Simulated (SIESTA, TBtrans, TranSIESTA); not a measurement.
# Transport through Cu(111) with the stacking steps -, first of a series, part 2 of 4

How does the conductance change along a series of junctions, the first being Cu(111) with the stacking steps -? The current runs along the third cell vector; the first and last atoms are layers of the leads.

SIESTA 5.4.2, TranSIESTA 5.4.2 and TBtrans 5.4.2; PBE, numerical atomic orbitals (DZP), PseudoDojo norm-conserving files converted to PSML; Green functions with half-infinite leads (the session's first sound run).

So far. Step 2 (Bulk run of the lead): SIESTA lists orbital radii in bohr. The longest on the lead's atoms, 6.29 bohr, is 3.33 Å, so two such orbitals overlap up to 6.66 Å; the nearest atoms of layers two apart are 8.54 Å apart. The projectors of the pseudopotentials let the Hamiltonian reach a little farther than the overlap. Step 3 (The junction at zero bias, 14 atoms, case reversed …): The open region is not held to a fixed charge; it ends 4.1e-4 electron under neutrality, which is small.

In doubt: a PseudoDojo file used here is known to give poor structures and forces, which bears on pressures, cells, forces and phonons.

### Step 4. Transmission at zero bias, 14 atoms, case reversed stacking steps 1

This step: PBE, numerical atomic orbitals (DZP), PseudoDojo norm-conserving files converted to PSML; open system by non-equilibrium Green functions (TBtrans 5.4.2).

T(E) comes from the Green function of the saved Hamiltonian with both leads attached, energy by energy.

File TBT.fdf:

```
TS.Voltage 0 eV
%block TBT.k
  20 0 0 0.0
  0 20 0 0.0
  0 0 1 0.0
%endblock TBT.k
%block TBT.Contour.line
  from -1.02 eV to 1.02 eV
  delta 0.04 eV
  method mid-rule
%endblock TBT.Contour.line
TBT.T.Bulk true
TBT.DOS.Gf true
TBT.T.Eig 0
TBT.Elecs.Eta 0.0001 eV
%include DEV.fdf
```

Launch:

```
> OMP_NUM_THREADS=1 mpirun -n 4 tbtrans TBT.fdf > s0.tbt0.out
```

Log:

```text
[set-up: chosen lines alone; mixer, timer, moment and ruler lines and repeats of a warning are left out throughout]
                           *  WELCOME TO TBtrans  *
reinit: Reading from file TBT.fdf
reinit: System Label: DEV
tbt: Number of transport k-points = 202
tbt: Electronic temperature (reference)             =  300.0000 K
tbt: No applied bias
tbt:           >> Electrodes <<
tbt: >> Left
tbt:   Chemical shift                               =    0.000000 eV
tbt:   Electronic temperature                       =  300.000000 K
tbt:   Electrode self-energy imaginary Eta          =  0.1000E-03 eV
tbt: >> Right
tbt:   Chemical shift                               =    0.000000 eV
tbt:   Electronic temperature                       =  300.000000 K
tbt:   Electrode self-energy imaginary Eta          =  0.1000E-03 eV
ts:              >> TBtrans contour <<
 Left principal cell is perfect!
 Right principal cell is perfect!
Region (8): [A]-device
  [ 4 -- 11 ]
  [ 1 -- 3 ]
  [ 4 -- 6 ]
  [ 12 -- 14 ]
  [ 9 -- 11 ]
Region (4): [TRI] device region
tbt: [memory] sum of electrode and sparse: 4.594 MB
tbt: Estimated file size of DEV.TBT.nc: 10.582 MB
[...]
Currents (ensure entire Fermi function window):
Left -> Right, V [V] / I [A]:  0.00000     V /  0.00000     A
Left -> Right, V [V] / P [W]:  0.00000     V /  0.00000     W
```

The job ended after 61 s (4 MPI ranks of Arm Neoverse V1, shared host; peak memory 0.18 GiB).

Numbers from this step:

| Item | Value |
| --- | --- |
| transmission at the Fermi level | 0.7601 |
| open channels of the lead | 0.8022 |
| conductance | 0.7612 G₀ |
| conductance per area | 1.03e15 S/m² |

One spin. Transmission against energy, zero at the Fermi level:

```csv
energy (eV),transmission
-1.000,0.556
-0.880,0.600
-0.760,0.645
-0.640,0.659
-0.520,0.651
-0.400,0.658
-0.280,0.690
-0.160,0.755
-0.040,0.756
0.000,0.760
0.040,0.764
0.160,0.759
0.280,0.768
0.400,0.774
0.520,0.792
0.600,0.857
0.640,0.835
0.760,0.843
0.880,0.845
1.000,0.831
```

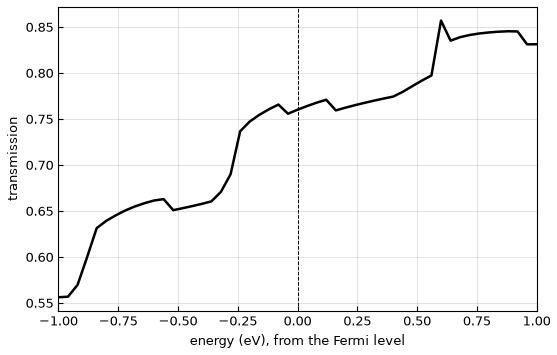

Transmission against energy.

At the mean Fermi level; k in fractions of b1, b2. Transmission by k, the first 40 of 202 rows:

```csv
k1,k2,weight,t
-0.45,1.93e-17,0.005,0.9992
-0.4,5.56e-18,0.005,0.9998
-0.35,-8.15e-18,0.005,0.9999
-0.3,1.35e-17,0.005,0.9998
-0.25,1.65e-17,0.005,0.9998
-0.2,2.78e-18,0.005,0.9997
-0.15,6.74e-18,0.005,0.9997
-0.1,1.39e-18,0.005,0.9979
-0.05,6.95e-19,0.005,1.07e-10
0,0,0.0025,2.23e-11
0.5,-3.30e-17,0.0025,0.2016
-0.45,0.05,0.005,0.429
-0.4,0.05,0.005,0.9996
-0.35,0.05,0.005,0.9999
-0.3,0.05,0.005,0.9999
-0.25,0.05,0.005,0.9997
-0.2,0.05,0.005,0.9997
-0.15,0.05,0.005,0.9997
-0.1,0.05,0.005,0.9995
-0.05,0.05,0.005,1.24e-7
0,0.05,0.005,1.07e-10
0.05,0.05,0.005,1.07e-10
0.1,0.05,0.005,1.24e-7
0.15,0.05,0.005,0.9995
0.2,0.05,0.005,0.9997
0.25,0.05,0.005,0.9997
0.3,0.05,0.005,0.9998
0.35,0.05,0.005,0.9999
0.4,0.05,0.005,0.9999
0.45,0.05,0.005,0.9996
0.5,0.05,0.005,0.4277
-0.45,0.1,0.005,0.002084
-0.4,0.1,0.005,0.8738
-0.35,0.1,0.005,0.9999
-0.3,0.1,0.005,0.9999
-0.25,0.1,0.005,0.9997
-0.2,0.1,0.005,0.9996
-0.15,0.1,0.005,0.9995
-0.1,0.1,0.005,0.9996
-0.05,0.1,0.005,0.9995
```

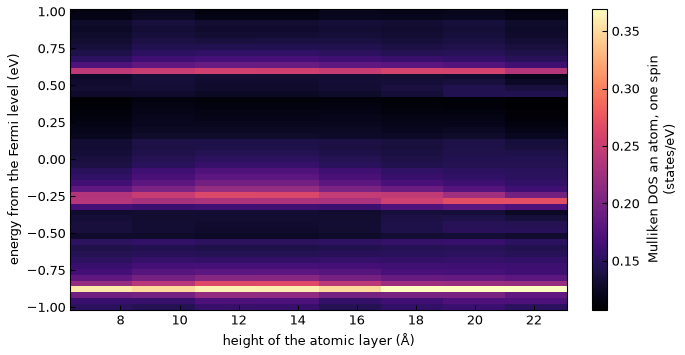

Mulliken DOS an atom, one spin over height of the atomic layer and energy from the Fermi level.

One spin. Table of open channels of the lead by energy, zero at the Fermi level:

```csv
energy (eV),open channels of the lead
-1.000,0.617
-0.880,0.682
-0.760,0.682
-0.640,0.712
-0.520,0.697
-0.400,0.727
-0.280,0.787
-0.160,0.802
-0.040,0.802
0.000,0.802
0.040,0.802
0.160,0.787
0.280,0.787
0.400,0.787
0.520,0.817
0.640,0.847
0.760,0.847
0.880,0.847
1.000,0.832
```

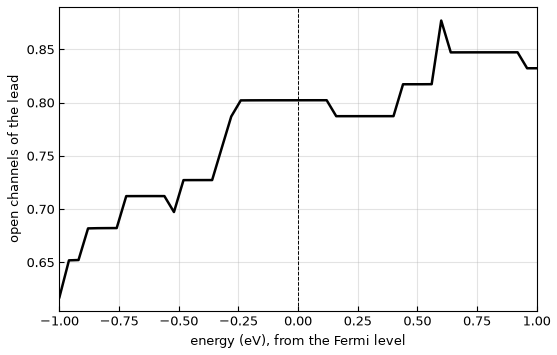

Open channels of the lead against energy.

One spin; device region. Density of states, device against energy, zero at the Fermi level; read off at these points:

```csv
energy (eV),"density of states, device (states/eV)"
-1.000,1.23
-0.880,2.93
-0.760,1.38
-0.640,1.19
-0.520,1.03
-0.400,1.08
-0.280,1.95
-0.160,1.40
-0.040,1.19
0.000,1.16
0.040,1.13
0.160,1.01
0.280,0.941
0.400,0.892
0.520,1.06
0.600,2.00
0.640,1.43
0.760,1.13
0.880,1.04
1.000,0.948
```

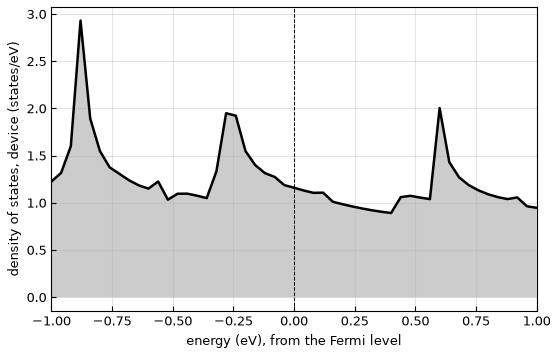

Density of states, device against energy.

The conductance is 0.761 G0. By hand: With G0 = 2e²/h = 77.48 µS, G = 0.761 × 77.48 µS = 59.0 µS, a resistance of 17.0 kΩ a cell. Per area that is a resistance of 9.7e-4 Ω µm², or 0.0497 fΩ m² once the contact resistance of the lead's 0.8022 channels (thermal mean) is taken off.

### Step 5. The junction at zero bias, 16 atoms, case reversed stacking steps 2

This step: PBE, numerical atomic orbitals (DZP), PseudoDojo norm-conserving files converted to PSML; open system by non-equilibrium Green functions (TranSIESTA 5.4.2).

System of this step: Cu(111) with the stacking steps - -. The cell holds 16 atoms: 16 Cu. Its edges and angles: a = 2.574 Å, b = 2.574 Å, c = 33.625 Å, α = 90.0°, β = 90.0°, γ = 60.0°. Regions: left electrode layer, 3 atoms (3 Cu); scattering region, 10 atoms (10 Cu); right electrode layer, 3 atoms (3 Cu). The structure's axis is c.

Changed here: reversed stacking steps 2.

File DEV.fdf:

```
SystemLabel DEV
NumberOfAtoms 16
NumberOfSpecies 1
%block ChemicalSpeciesLabel
  1 29 Cu
%endblock ChemicalSpeciesLabel
LatticeConstant 1.0 Ang
%block LatticeVectors
  2.573869 0.000000 0.000000
  1.286934 2.229036 0.000000
  0.000000 0.000000 33.624880
%endblock LatticeVectors
AtomicCoordinatesFormat Ang
%block AtomicCoordinatesAndAtomicSpecies
  0.000000 0.000000 1.050777 1
  1.286934 0.743012 3.152332 1
  2.573869 1.486024 5.253887 1
  0.000000 0.000000 7.355442 1
  1.286934 0.743012 9.456997 1
  2.573869 1.486024 11.558552 1
  1.286934 0.743012 13.660107 1
  0.000000 0.000000 15.761662 1
  1.286934 0.743012 17.863217 1
  2.573869 1.486024 19.964772 1
  0.000000 0.000000 22.066327 1
  1.286934 0.743012 24.167882 1
  2.573869 1.486024 26.269437 1
  0.000000 0.000000 28.370992 1
  1.286934 0.743012 30.472547 1
  2.573869 1.486024 32.574102 1
%endblock AtomicCoordinatesAndAtomicSpecies
XC.Functional GGA
XC.Authors PBE
PAO.BasisSize DZP
PAO.EnergyShift 0.01 Ry
PAO.SplitNorm 0.15
Mesh.Cutoff 300 Ry
ElectronicTemperature 300 K
Spin non-polarized
MaxSCFIterations 200
SCF.MustConverge true
SCF.DM.Tolerance 0.002
SCF.H.Tolerance 0.03 eV
TS.SCF.DM.Tolerance 0.0001
TS.SCF.H.Tolerance 2.205e-04 Ry
SCF.Mixer.Method Pulay
SCF.Mixer.Weight 0.05
SCF.Mixer.History 10
WriteMullikenPop 1
%block kgrid.MonkhorstPack
  10 0 0 0.0
  0 10 0 0.0
  0 0 2 0.0
%endblock kgrid.MonkhorstPack
%block TS.Elecs
  Left
  Right
%endblock TS.Elecs
%block TS.Elec.Left
  HS ELEC.TSHS
  DM-init bulk
  chemical-potential Left
  semi-inf-direction -A3
  electrode-position 1
  bulk true
  Eta 0.0001 eV
  Out-of-core true
  tbt.Out-of-core false
%endblock TS.Elec.Left
%block TS.Elec.Right
  HS ELEC.TSHS
  DM-init bulk
  chemical-potential Right
  semi-inf-direction +A3
  electrode-position end -1
  bulk true
  Eta 0.0001 eV
  Out-of-core true
  tbt.Out-of-core false
%endblock TS.Elec.Right
%block TS.ChemPots
  Left
  Right
%endblock TS.ChemPots
%block TS.ChemPot.Left
  mu V/2
  contour.eq
    begin
      C-Left
      T-Left
    end
%endblock TS.ChemPot.Left
%block TS.Contour.C-Left
  part circle
  from -130.0 eV + V/2 to -10 kT + V/2
  points 40
  method g-legendre
%endblock TS.Contour.C-Left
%block TS.Contour.T-Left
  part tail
  from prev to inf
  points 10
  method g-fermi
%endblock TS.Contour.T-Left
%block TS.ChemPot.Right
  mu -V/2
  contour.eq
    begin
      C-Right
      T-Right
    end
%endblock TS.ChemPot.Right
%block TS.Contour.C-Right
  part circle
  from -130.0 eV - V/2 to -10 kT - V/2
  points 40
  method g-legendre
%endblock TS.Contour.C-Right
%block TS.Contour.T-Right
  part tail
  from prev to inf
  points 10
  method g-fermi
%endblock TS.Contour.T-Right
TS.Elecs.Neglect.Principal true
TS.Contours.Eq.Pole 2.5 eV
%block TS.Contours.nEq
  neq
%endblock TS.Contours.nEq
%block TS.Contour.nEq.neq
  part line
  from -|V|/2 - 5 kT to |V|/2 + 5 kT
  delta 0.02 eV
  method mid-rule
%endblock TS.Contour.nEq.neq
Diag.ParallelOverK true
SaveElectrostaticPotential true
DM.UseSaveDM true
SolutionMethod transiesta
TS.Voltage 0 eV
TS.SCF.dQ.Converge false
TS.Contours.nEq.Eta 0.005 eV
```

Launch:

```
> OMP_NUM_THREADS=1 mpirun -n 4 siesta DEV.fdf > s1.scf0.out
```

Log:

```text
[...]
initatomlists: Number of atoms, orbitals, and projectors:     16   304   288
siesta: k-grid: Number of k-points = 116
ts: Voltage                                         =    0.0000 Volts
Attempting to read DM, EDM from TSDE file... Failed...
Attempting to read DM from file... Failed...
InitMesh: MESH = 24 x 24 x 360 = 207360
[...]
iscf     Eharris(eV)        E_KS(eV)     FreeEng(eV)     dDmax    Ef(eV) dHmax(eV)
[...]
ts-scf:   12   -91272.898484   -91272.840978   -91272.840978  0.001697 -2.619948  0.185146
[...]
ts-scf:   14   -91272.791773   -91272.783888   -91272.783888  0.000222 -2.619948  0.006697
ts-q:   189.762    56.763     0.236    56.763     0.236 -0.211E-02
ts-scf:   15   -91272.778649   -91272.781301   -91272.781301  0.000025 -2.619948  0.002825
[...]
SCF Convergence by DM+H criterion
max |DM_out - DM_in|         :     0.0000245003
max |H_out - H_in|      (eV) :     0.0028251276
     Q(TS) - Q(dev)          :    -0.0021095095
SCF cycle converged after 15 iterations
Total charge                  [Q]  :    303.99789
Excess charge                [dQ]  : -2.10951E-03
siesta:         Total =  -82533.244662
siesta:         Fermi =      -2.619948
Job completed
```

It took 3.1 min on 4 MPI ranks; peak memory 0.83 GiB.

The open region is not held to a fixed charge; it ends 0.0021 electron under neutrality, which is small.

### Step 6. Transmission at zero bias, 16 atoms, case reversed stacking steps 2

This step: PBE, numerical atomic orbitals (DZP), PseudoDojo norm-conserving files converted to PSML; open system by non-equilibrium Green functions (TBtrans 5.4.2).

TBT.fdf is that of step 4.

Launch:

```
> OMP_NUM_THREADS=1 mpirun -n 4 tbtrans TBT.fdf > s1.tbt0.out
```

Log:

```text
[set-up: chosen lines alone; mixer, timer, moment and ruler lines and repeats of a warning are left out throughout]
                           *  WELCOME TO TBtrans  *
reinit: Reading from file TBT.fdf
reinit: System Label: DEV
tbt: Number of transport k-points = 202
tbt: Electronic temperature (reference)             =  300.0000 K
tbt: No applied bias
tbt:           >> Electrodes <<
tbt: >> Left
tbt:   Chemical shift                               =    0.000000 eV
tbt:   Electronic temperature                       =  300.000000 K
[...]
tbt:   Electronic temperature                       =  300.000000 K
tbt:   Electrode self-energy imaginary Eta          =  0.1000E-03 eV
ts:              >> TBtrans contour <<
 Left principal cell is perfect!
 Right principal cell is perfect!
Region (10): [A]-device
  [ 4 -- 13 ]
  [ 1 -- 3 ]
  [ 4 -- 6 ]
  [ 14 -- 16 ]
  [ 11 -- 13 ]
Region (5): [TRI] device region
tbt: [memory] sum of electrode and sparse: 5.116 MB
tbt: Estimated file size of DEV.TBT.nc: 12.076 MB
[...]
Currents (ensure entire Fermi function window):
Left -> Right, V [V] / I [A]:  0.00000     V /  0.00000     A
Left -> Right, V [V] / P [W]:  0.00000     V /  0.00000     W
```

The job ended after 66 s (4 MPI ranks; peak memory 0.18 GiB).

One spin. Table of transmission by energy, zero at the Fermi level:

```csv
energy (eV),transmission
-1.000,0.558
-0.800,0.667
-0.600,0.678
-0.400,0.677
-0.200,0.780
-0.080,0.795
0.000,0.783
0.200,0.766
0.400,0.768
0.600,0.845
0.800,0.833
1.000,0.822
```

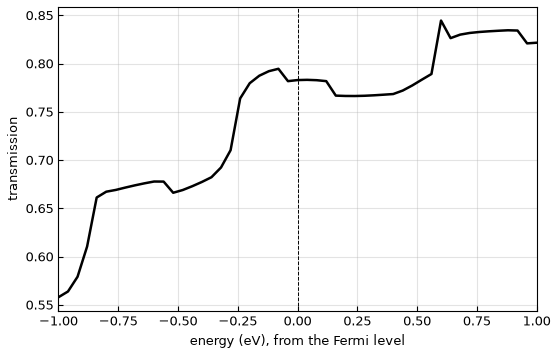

Transmission against energy.

The conductance is 0.784 G0, 2.9 % over that of the case reversed stacking steps 1. Per area that is a resistance of 9.4e-4 Ω µm².

### Step 7. The junction at zero bias, 15 atoms, case reversed stacking steps 3

This step: PBE, numerical atomic orbitals (DZP), PseudoDojo norm-conserving files converted to PSML; open system by non-equilibrium Green functions (TranSIESTA 5.4.2).

System of this step: Cu(111) with the stacking steps - - -. The cell holds 15 atoms: 15 Cu. Its edges and angles: a = 2.574 Å, b = 2.574 Å, c = 31.523 Å, α = 90.0°, β = 90.0°, γ = 60.0°. Regions: left electrode layer, 3 atoms (3 Cu); scattering region, 9 atoms (9 Cu); right electrode layer, 3 atoms (3 Cu). The structure's axis is c.

Changed here: reversed stacking steps 3.

DEV.fdf, as its differences from that of step 5:

```diff
@@ -1,3 +1,3 @@
 SystemLabel DEV
-NumberOfAtoms 16
+NumberOfAtoms 15
 NumberOfSpecies 1
@@ -10,3 +10,3 @@
   1.286934 2.229036 0.000000
-  0.000000 0.000000 33.624880
+  0.000000 0.000000 31.523325
 %endblock LatticeVectors
@@ -22,10 +22,9 @@
   0.000000 0.000000 15.761662 1
-  1.286934 0.743012 17.863217 1
-  2.573869 1.486024 19.964772 1
-  0.000000 0.000000 22.066327 1
-  1.286934 0.743012 24.167882 1
-  2.573869 1.486024 26.269437 1
-  0.000000 0.000000 28.370992 1
-  1.286934 0.743012 30.472547 1
-  2.573869 1.486024 32.574102 1
+  2.573869 1.486024 17.863217 1
+  0.000000 0.000000 19.964772 1
+  1.286934 0.743012 22.066327 1
+  2.573869 1.486024 24.167882 1
+  0.000000 0.000000 26.269437 1
+  1.286934 0.743012 28.370992 1
+  2.573869 1.486024 30.472547 1
 %endblock AtomicCoordinatesAndAtomicSpecies
```

Launch:

```
> OMP_NUM_THREADS=1 mpirun -n 4 siesta DEV.fdf > s2.scf0.out
```

Log:

```text
[...]
initatomlists: Number of atoms, orbitals, and projectors:     15   285   270
siesta: k-grid: Number of k-points = 116
ts: Voltage                                         =    0.0000 Volts
Attempting to read DM, EDM from TSDE file... Failed...
Attempting to read DM from file... Failed...
InitMesh: MESH = 24 x 24 x 360 = 207360
[...]
iscf     Eharris(eV)        E_KS(eV)     FreeEng(eV)     dDmax    Ef(eV) dHmax(eV)
[...]
ts-scf:   13   -86114.514702   -86114.488969   -86114.488969  0.000303 -2.596599  0.021123
[...]
ts-scf:   15   -86114.489687   -86114.475414   -86114.475414  0.000206 -2.596599  0.004004
ts-q:   170.763    56.763     0.236    56.763     0.237 -0.171E-03
ts-scf:   16   -86114.474892   -86114.475124   -86114.475124  0.000015 -2.596599  0.001951
[...]
SCF Convergence by DM+H criterion
max |DM_out - DM_in|         :     0.0000152611
max |H_out - H_in|      (eV) :     0.0019512669
     Q(TS) - Q(dev)          :    -0.0001713372
SCF cycle converged after 16 iterations
Total charge                  [Q]  :    284.99983
Excess charge                [dQ]  : -1.71337E-04
siesta:         Total =  -77374.938485
siesta:         Fermi =      -2.596599
Job completed
```

Run time: 2.9 min. Hardware: 4 MPI ranks; peak memory 0.82 GiB.

The open region is not held to a fixed charge; it ends 1.7e-4 electron under neutrality, which is small.

### Step 8. Transmission at zero bias, 15 atoms, case reversed stacking steps 3

This step: PBE, numerical atomic orbitals (DZP), PseudoDojo norm-conserving files converted to PSML; open system by non-equilibrium Green functions (TBtrans 5.4.2).

TBT.fdf is that of step 6.

Launch:

```
> OMP_NUM_THREADS=1 mpirun -n 4 tbtrans TBT.fdf > s2.tbt0.out
```

Log:

```text
[set-up: chosen lines alone; mixer, timer, moment and ruler lines and repeats of a warning are left out throughout]
                           *  WELCOME TO TBtrans  *
reinit: Reading from file TBT.fdf
reinit: System Label: DEV
tbt: Number of transport k-points = 202
tbt: Electronic temperature (reference)             =  300.0000 K
tbt: No applied bias
tbt:           >> Electrodes <<
tbt: >> Left
tbt:   Chemical shift                               =    0.000000 eV
tbt:   Electronic temperature                       =  300.000000 K
[...]
tbt:   Electronic temperature                       =  300.000000 K
tbt:   Electrode self-energy imaginary Eta          =  0.1000E-03 eV
ts:              >> TBtrans contour <<
 Left principal cell is perfect!
 Right principal cell is perfect!
Region (9): [A]-device
  [ 4 -- 12 ]
  [ 1 -- 3 ]
  [ 4 -- 6 ]
  [ 13 -- 15 ]
  [ 10 -- 12 ]
Region (4): [TRI] device region
tbt: [memory] sum of electrode and sparse: 4.856 MB
tbt: Estimated file size of DEV.TBT.nc: 11.329 MB
[...]
Currents (ensure entire Fermi function window):
Left -> Right, V [V] / I [A]:  0.00000     V /  0.00000     A
Left -> Right, V [V] / P [W]:  0.00000     V /  0.00000     W
```

The job ended after 63 s (4 MPI ranks; peak memory 0.19 GiB).

One spin. Table of transmission by energy, zero at the Fermi level:

```csv
energy (eV),transmission
-1.000,0.566
-0.880,0.629
-0.760,0.649
-0.640,0.652
-0.520,0.644
-0.400,0.670
-0.280,0.727
-0.200,0.792
-0.160,0.789
-0.040,0.764
0.000,0.763
0.040,0.763
0.160,0.753
0.280,0.763
0.400,0.768
0.520,0.788
0.600,0.850
0.640,0.836
0.760,0.839
0.880,0.840
1.000,0.825
```

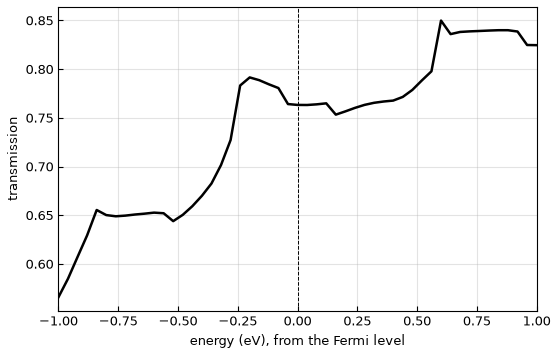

Transmission, plotted against energy.

The conductance is 0.765 G0, 0.54 % over that of the case reversed stacking steps 1. Per area that is a resistance of 9.7e-4 Ω µm², or 0.0445 fΩ m² once the contact resistance of the lead's 0.8022 channels (thermal mean) is taken off.

### Step 9. Self-consistent junction, 0 V, 17 atoms, case reversed stacking steps 4

This step: PBE, numerical atomic orbitals (DZP), PseudoDojo norm-conserving files converted to PSML; open system by non-equilibrium Green functions (TranSIESTA 5.4.2).

System of this step: Cu(111) with the stacking steps - - - -. The cell holds 17 atoms: 17 Cu. Its edges and angles: a = 2.574 Å, b = 2.574 Å, c = 35.726 Å, α = 90.0°, β = 90.0°, γ = 60.0°. Regions: left electrode layer, 3 atoms (3 Cu); scattering region, 11 atoms (11 Cu); right electrode layer, 3 atoms (3 Cu). The structure's axis is c.

Changed here: reversed stacking steps 4.

DEV.fdf, as its differences from that of step 7:

```diff
@@ -1,3 +1,3 @@
 SystemLabel DEV
-NumberOfAtoms 15
+NumberOfAtoms 17
 NumberOfSpecies 1
@@ -10,3 +10,3 @@
   1.286934 2.229036 0.000000
-  0.000000 0.000000 31.523325
+  0.000000 0.000000 35.726435
 %endblock LatticeVectors
@@ -23,8 +23,10 @@
   2.573869 1.486024 17.863217 1
-  0.000000 0.000000 19.964772 1
-  1.286934 0.743012 22.066327 1
-  2.573869 1.486024 24.167882 1
-  0.000000 0.000000 26.269437 1
-  1.286934 0.743012 28.370992 1
-  2.573869 1.486024 30.472547 1
+  1.286934 0.743012 19.964772 1
+  2.573869 1.486024 22.066327 1
+  0.000000 0.000000 24.167882 1
+  1.286934 0.743012 26.269437 1
+  2.573869 1.486024 28.370992 1
+  0.000000 0.000000 30.472547 1
+  1.286934 0.743012 32.574102 1
+  2.573869 1.486024 34.675657 1
 %endblock AtomicCoordinatesAndAtomicSpecies
```

Launch:

```
> OMP_NUM_THREADS=1 mpirun -n 4 siesta DEV.fdf > s3.scf0.out
```

Log:

```text
[...]
initatomlists: Number of atoms, orbitals, and projectors:     17   323   306
siesta: k-grid: Number of k-points = 116
ts: Voltage                                         =    0.0000 Volts
Attempting to read DM, EDM from TSDE file... Failed...
Attempting to read DM from file... Failed...
InitMesh: MESH = 24 x 24 x 384 = 221184
[...]
iscf     Eharris(eV)        E_KS(eV)     FreeEng(eV)     dDmax    Ef(eV) dHmax(eV)
[...]
ts-scf:   13   -96431.138694   -96431.136254   -96431.136254  0.000184 -2.599197  0.011943
[...]
ts-scf:   15   -96431.137482   -96431.136200   -96431.136200  0.000033 -2.599197  0.004841
ts-q:   208.763    56.763     0.237    56.763     0.237 -0.380E-03
ts-scf:   16   -96431.134293   -96431.135300   -96431.135300  0.000042 -2.599197  0.001688
[...]
SCF Convergence by DM+H criterion
max |DM_out - DM_in|         :     0.0000420848
max |H_out - H_in|      (eV) :     0.0016875525
     Q(TS) - Q(dev)          :    -0.0003795937
SCF cycle converged after 16 iterations
Total charge                  [Q]  :    322.99962
Excess charge                [dQ]  : -3.79594E-04
siesta:         Total =  -87691.598661
siesta:         Fermi =      -2.599197
Job completed
```

Wall time 3.2 min (4 MPI ranks); peak memory 0.84 GiB.

The open region is not held to a fixed charge; it ends 3.8e-4 electron under neutrality, which is small.

(Continued in part 3 of 4.)

[Logs are printed without paths, hosts, clocks, repeated set-up lines and the standing remarks that a program may print on its own settings, such as how far it seeks lower states.]

[Hosts, paths, dates, database ids (printed as entryN), source tags and the programs' standing remarks are cut or masked in the printed files.]

[The hand estimate by Mott's formula is printed only where it lies within 25 % of the full integral.]
